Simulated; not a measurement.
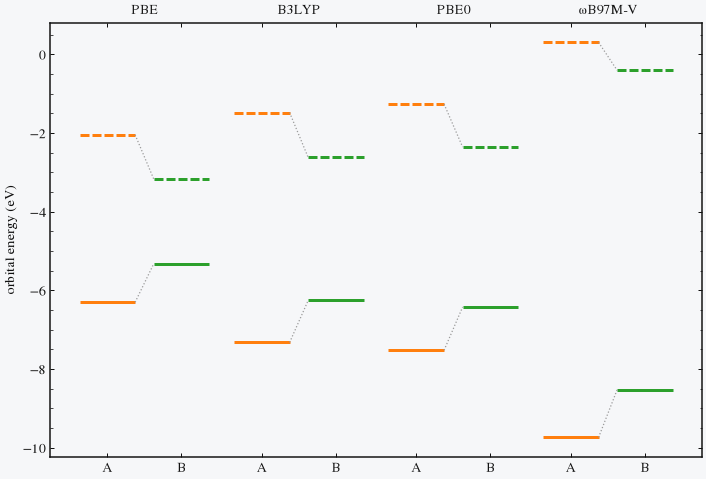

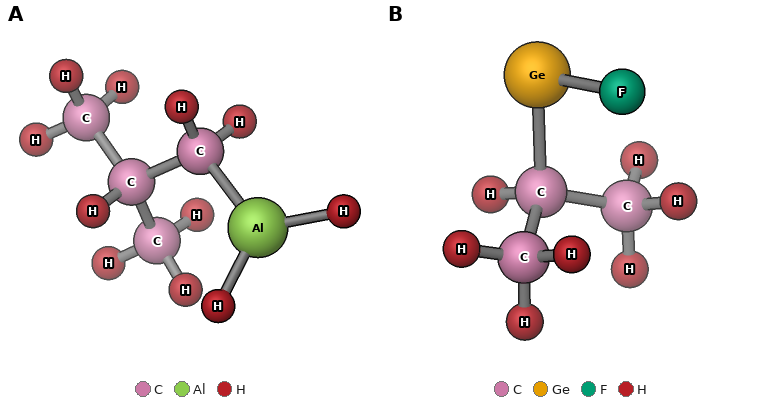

One change: A, C₄H₁₁Al (SMILES CC(C)[CH2][AlH2]), becomes B, C₃H₇FGe (SMILES C[CH](C)[Ge][F]). CH₄Al (bound through C) on C is replaced by GeF (bound through Ge). HOMO (solid) and LUMO (dashed) computed in def2-TZVPP at PBE0-D4/def2-TZVP geometries, both minima by their frequencies, gas phase. Empty levels above zero depend strongly on the basis.

### What does the change do to HOMO and LUMO?

PBE: the HOMO rises by 0.98 eV, the LUMO falls by 1.12 eV, and the separation goes from 4.26 to 2.16 eV. B3LYP: the HOMO rises by 1.07 eV, the LUMO falls by 1.14 eV, and the separation goes from 5.84 to 3.64 eV. PBE0: the HOMO rises by 1.10 eV, the LUMO falls by 1.09 eV, and the separation goes from 6.26 to 4.06 eV. ωB97M-V: the HOMO rises by 1.21 eV, the LUMO falls by 0.71 eV, and the separation goes from 10.04 to 8.12 eV.

### Do the functionals agree on the effect?

They agree on the direction for both levels; the HOMO shift lies between 0.98 and 1.21 eV and the LUMO shift between −1.14 and −0.71 eV, while the separations themselves differ by up to 6.0 eV between functionals.

Known limits of this run: one conformer of each flexible molecule.
